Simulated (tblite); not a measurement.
Geometry relaxation of C4H11NSi2 (part 1 of 2)

- system: C4H11NSi2
- method: GFN2-xTB geometry optimisation, gas phase (tblite 0.8.0)

It belongs to a series of runs on one base structure; here: H on C replaced by CH3.

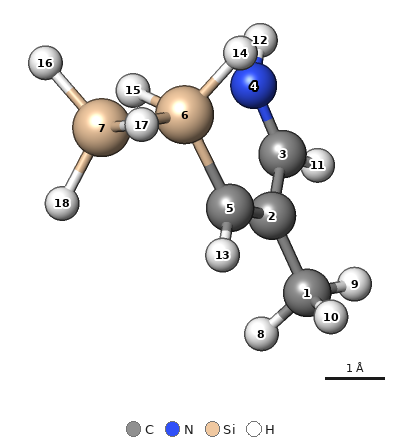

*The input geometry (ball-and-stick view, seen at a tilt; atoms are numbered from 1 in the order of the input).*

Bond lengths as drawn: C–C 1.32 to 1.48 Å, C–H 1.07 to 1.13 Å, C–N 1.29 Å, C–Si 1.83 Å, H–N 1.03 Å, H–Si 1.45 to 1.49 Å and Si–Si 2.26 Å.

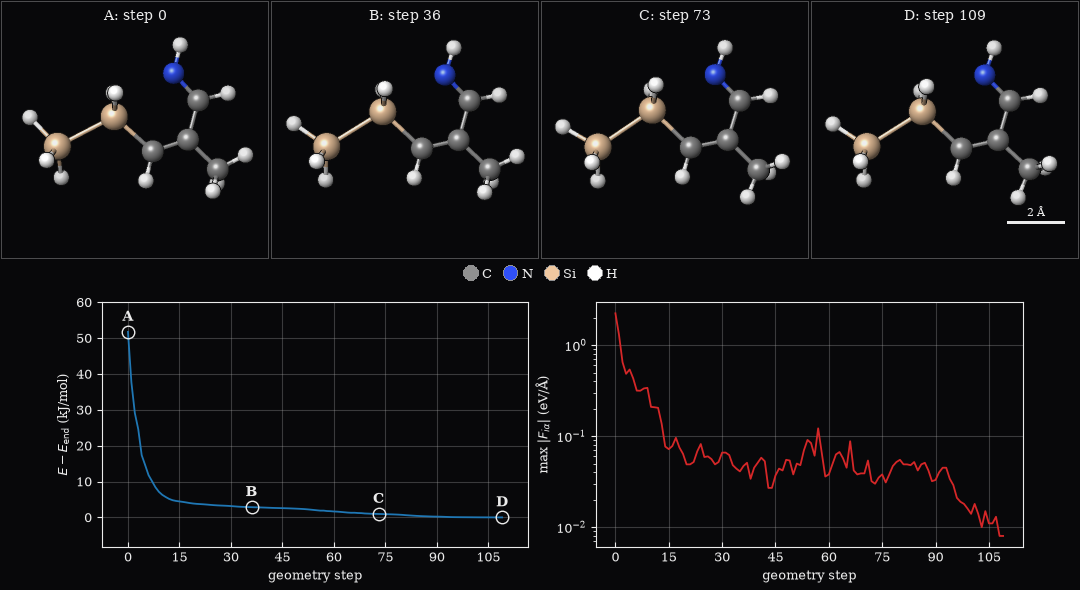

*Frames of the relaxation (ball-and-stick view, seen at a tilt) above the curves, on which the letters mark them (steps are counted from 0).*

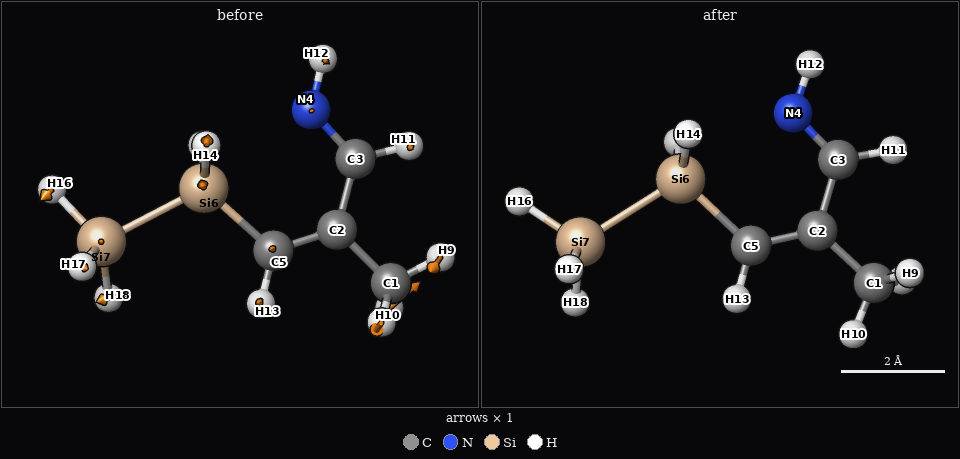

*Before (left) and after (right) the relaxation, at one scale (ball-and-stick view, seen at a tilt). The orange arrows give the displacements, at true length.*

The largest move after the best rigid fit is that of H8, 0.84 Å. By element the largest moves are H 0.84 Å, Si 0.27 Å, C 0.15 Å, N 0.09 Å. Among the contacts that change: Si6–Si7 2.257 → 2.325 Å, C5–Si6 1.829 → 1.889 Å, C1–H8 1.126 → 1.090 Å, C3–N4 1.291 → 1.263 Å. Among the angles that change: Si6–Si7–H18 105.7° → 115.1°, H17–Si7–H18 111.8° → 104.0°, C3–N4–H12 124.1° → 116.8°. Over 109 geometry steps the energy falls by 51.7 kJ/mol. The largest force component goes from 2.2 to 0.008 eV/Å. (Atoms are counted from 1 in the order of the input.)

The input and output of the run follow.

The input:
```
{"job": {"kind": "relax", "xc": "GFN2-xTB", "basis": "xTB"}, "charge": 0, "multiplicity": 1}
C     -2.391200    -1.291500     0.322400
C     -1.343100    -0.254700     0.170300
C     -1.713900     1.137200     0.200500
N     -0.851100     2.089000     0.069000
C     -0.093700    -0.668000     0.051100
Si     1.262100     0.543900    -0.140300
Si     3.267400    -0.475100     0.040200
H     -2.385500    -1.684000     1.378100
H     -3.362400    -0.816000     0.070500
H     -2.191100    -2.128700    -0.363400
H     -2.768700     1.397100     0.311200
H     -1.090400     3.094500     0.086600
H      0.156100    -1.712200     0.044900
H      1.237400     1.264600    -1.424200
H      1.253900     1.493900     1.011700
H      4.215900     0.587100     0.456100
H      3.678800    -1.087900    -1.211900
H      3.110700    -1.483000     1.121400
```

The first line tells a small driver script what to run in tblite; the rest is the geometry in Å.

Launch command:
```bash
OMP_NUM_THREADS=1 python <driver script> task.json out
```

Output:
```
step      E/eV     max force
  0    -556.73127    2.409
  1    -556.87742    1.705
  2    -556.96579    0.675
  3    -557.01292    0.577
  4    -557.08775    0.543
  5    -557.11613    0.433
  6    -557.14545    0.399
  7    -557.16269    0.339
  8    -557.18034    0.353
  9    -557.19345    0.358
 10    -557.20241    0.224
 11    -557.20863    0.214
 12    -557.21415    0.215
 13    -557.21787    0.139
 14    -557.21996    0.091
 15    -557.22137    0.091
 16    -557.22277    0.083
 17    -557.22437    0.097
 18    -557.22605    0.099
 19    -557.22746    0.086
 20    -557.22840    0.068
 21    -557.22904    0.059
 22    -557.22967    0.067
 23    -557.23044    0.074
 24    -557.23132    0.092
 25    -557.23215    0.071
 26    -557.23279    0.065
 27    -557.23325    0.058
 28    -557.23365    0.055
 29    -557.23414    0.061
 30    -557.23478    0.085
 31    -557.23559    0.090
 32    -557.23639    0.072
 33    -557.23697    0.050
 34    -557.23734    0.049
 35    -557.23765    0.045
 36    -557.23798    0.050
 37    -557.23830    0.052
 38    -557.23859    0.050
 39    -557.23888    0.052
 40    -557.23923    0.053
 41    -557.23964    0.075
 42    -557.24003    0.066
 43    -557.24033    0.041
 44    -557.24056    0.041
 45    -557.24079    0.043
 46    -557.24108    0.052
 47    -557.24142    0.049
 48    -557.24182    0.063
 49    -557.24225    0.058
 50    -557.24273    0.051
 51    -557.24329    0.062
 52    -557.24401    0.056
 53    -557.24490    0.074
 54    -557.24591    0.091
 55    -557.24696    0.085
 56    -557.24795    0.069
 57    -557.24796    0.157
 58    -557.24913    0.069
 59    -557.24956    0.037
 60    -557.25041    0.045
 61    -557.25090    0.060
 62    -557.25169    0.070
 63    -557.25264    0.078
 64    -557.25359    0.058
 65    -557.25418    0.055
 66    -557.25408    0.098
 67    -557.25486    0.045
 68    -557.25517    0.039
 69    -557.25615    0.052
 70    -557.25659    0.052
 71    -557.25706    0.054
 72    -557.25735    0.036
 73    -557.25762    0.031
 74    -557.25787    0.041
 75    -557.25817    0.038
 76    -557.25845    0.039
 77    -557.25877    0.046
 78    -557.25917    0.066
 79    -557.25965    0.080
 80    -557.26028    0.071
 81    -557.26112    0.066
 82    -557.26181    0.066
 83    -557.26247    0.060
 84    -557.26309    0.057
 85    -557.26362    0.053
 86    -557.26406    0.054
 87    -557.26438    0.067
 88    -557.26480    0.053
 89    -557.26511    0.033
 90    -557.26526    0.038
 91    -557.26549    0.044
 92    -557.26580    0.050
 93    -557.26621    0.047
 94    -557.26657    0.041
 95    -557.26677    0.033
 96    -557.26688    0.027
 97    -557.26697    0.020
 98    -557.26704    0.019
 99    -557.26710    0.016
100    -557.26717    0.015
101    -557.26726    0.020
102    -557.26733    0.020
103    -557.26738    0.013
104    -557.26741    0.015
105    -557.26744    0.011
106    -557.26747    0.013
107    -557.26750    0.015
108    -557.26752    0.011
109    -557.26754    0.009
```

Trajectory as extended XYZ (Å, eV, eV/Å), 12 of the 110 frames kept, from step=0 to step=109:
```
18
Properties=species:S:1:pos:R:3:forces:R:3 step=0 energy=-556.73127
C    -2.3912   -1.2915    0.3224   -1.1380  -0.1460   0.3900
C    -1.3431   -0.2547    0.1703   -0.3810  -0.1570   0.1840
C    -1.7139    1.1372    0.2005    0.8310   2.2440  -0.2760
N    -0.8511    2.0890    0.0690   -0.2580  -1.2660  -0.0850
C    -0.0937   -0.6680    0.0511    0.7000   0.1520  -0.2390
Si    1.2621    0.5439   -0.1403    0.6360   1.8640   0.1830
Si    3.2674   -0.4751    0.0402    0.1710  -0.0670   0.4970
H    -2.3855   -1.6840    1.3781   -0.2670   0.3570  -1.0110
H    -3.3624   -0.8160    0.0705    0.2870  -0.7100   0.3520
H    -2.1911   -2.1287   -0.3634   -0.2330   0.2780   0.3420
H    -2.7687    1.3971    0.3112   -0.2860  -0.3510   0.1220
H    -1.0904    3.0945    0.0866   -0.3990  -1.0260   0.0640
H     0.1561   -1.7122    0.0449   -0.2250  -0.2620   0.0430
H     1.2374    1.2646   -1.4242   -0.2340  -0.0360   0.0950
H     1.2539    1.4939    1.0117    0.0190  -0.2610  -0.2630
H     4.2159    0.5871    0.4561    0.0040  -0.5000  -0.1200
H     3.6788   -1.0879   -1.2119    0.3270  -0.1880   0.0020
H     3.1107   -1.4830    1.1214    0.4470   0.0760  -0.2810
18
Properties=species:S:1:pos:R:3:forces:R:3 step=10 energy=-557.20241
C    -2.4625   -1.2946    0.3250    0.1060   0.1240  -0.0560
C    -1.3770   -0.2713    0.1540    0.0470   0.1380   0.0910
C    -1.7218    1.1296    0.1800   -0.1100   0.0840  -0.0400
N    -0.8312    2.0120    0.0100   -0.0080  -0.0300  -0.0220
C    -0.0842   -0.5837    0.0326    0.1360  -0.0890  -0.0300
Si    1.2739    0.7185   -0.1179    0.0420  -0.1060   0.0250
Si    3.2669   -0.4714    0.0503    0.0170   0.0170  -0.0300
H    -2.4672   -1.6536    1.3552   -0.0300  -0.0650  -0.0690
H    -3.4404   -0.8766    0.1029   -0.0480  -0.0120  -0.0310
H    -2.2627   -2.1263   -0.3462   -0.1260  -0.1160   0.0970
H    -2.7729    1.3683    0.3445   -0.2100   0.0420   0.0670
H    -1.1356    2.9802    0.0679    0.0410  -0.0550  -0.0580
H     0.1700   -1.6347    0.0318    0.0990  -0.0230  -0.0130
H     1.1727    1.3394   -1.4482    0.0150   0.0500   0.1440
H     1.2873    1.5757    1.0761    0.0130   0.0460  -0.0640
H     4.3307    0.4589    0.4510    0.0460  -0.0670  -0.0160
H     3.7787   -1.1407   -1.1567   -0.0460   0.0340   0.0650
H     3.2666   -1.5235    1.0819    0.0180   0.0290  -0.0610
18
Properties=species:S:1:pos:R:3:forces:R:3 step=20 energy=-557.22840
C    -2.4716   -1.2957    0.3196    0.0120   0.0250   0.0130
C    -1.3786   -0.2743    0.1609    0.0230   0.0040   0.0350
C    -1.7487    1.1261    0.1851   -0.0080   0.0150  -0.0400
N    -0.8563    1.9992   -0.0112   -0.0240   0.0080  -0.0050
C    -0.0801   -0.5786    0.0404    0.0080  -0.0330  -0.0030
Si    1.2957    0.7127   -0.0931   -0.0480  -0.0480   0.0090
Si    3.2951   -0.4702    0.0533   -0.0490   0.0150  -0.0140
H    -2.4956   -1.6563    1.3494   -0.0190   0.0230  -0.0100
H    -3.4461   -0.8689    0.0863    0.0300  -0.0210  -0.0080
H    -2.3010   -2.1552   -0.3259    0.0250   0.0290  -0.0030
H    -2.8061    1.3582    0.3657    0.0200  -0.0010   0.0090
H    -1.1368    2.9740    0.0210   -0.0490  -0.0130  -0.0050
H     0.1877   -1.6272    0.0248    0.0190  -0.0100   0.0090
H     1.1891    1.3935   -1.3851    0.0440   0.0120  -0.0200
H     1.2970    1.6209    1.0569    0.0060   0.0170   0.0470
H     4.3931    0.4222    0.4439    0.0140  -0.0300  -0.0130
H     3.7659   -1.1399   -1.1661   -0.0220   0.0170   0.0020
H     3.2884   -1.5340    1.0680    0.0170  -0.0100  -0.0020
18
Properties=species:S:1:pos:R:3:forces:R:3 step=30 energy=-557.23478
C    -2.4683   -1.2921    0.3213    0.0310   0.0060  -0.0020
C    -1.3694   -0.2746    0.1720   -0.0170  -0.0080   0.0260
C    -1.7500    1.1235    0.1857   -0.0270  -0.0260  -0.0510
N    -0.8753    2.0081   -0.0350   -0.0250   0.0070   0.0210
C    -0.0713   -0.5805    0.0517   -0.0300   0.0140   0.0060
Si    1.2998    0.7173   -0.0721   -0.0190   0.0010   0.0130
Si    3.2885   -0.4732    0.0552    0.0200  -0.0130   0.0120
H    -2.5202   -1.6434    1.3544    0.0010   0.0370  -0.0480
H    -3.4365   -0.8643    0.0597    0.0660  -0.0530  -0.0030
H    -2.2783   -2.1556   -0.3145   -0.0170   0.0250   0.0290
H    -2.8094    1.3422    0.3737    0.0270   0.0060   0.0130
H    -1.1873    2.9737   -0.0107    0.0140   0.0170  -0.0080
H     0.1977   -1.6299    0.0380    0.0140   0.0290   0.0080
H     1.2377    1.4144   -1.3587   -0.0170   0.0010  -0.0120
H     1.2901    1.6289    1.0771   -0.0190  -0.0080   0.0240
H     4.4186    0.3845    0.4245    0.0120   0.0210   0.0050
H     3.7213   -1.1247   -1.1849   -0.0120  -0.0280  -0.0370
H     3.3035   -1.5481    1.0566   -0.0040  -0.0280   0.0040
```

The GFN2-xTB geometry optimisation behind this (18 atoms in its input) took 0.87 s of wall time on one thread of Arm Neoverse V1, with a peak memory of 0.18 GiB. The host was shared, so the time is rough.
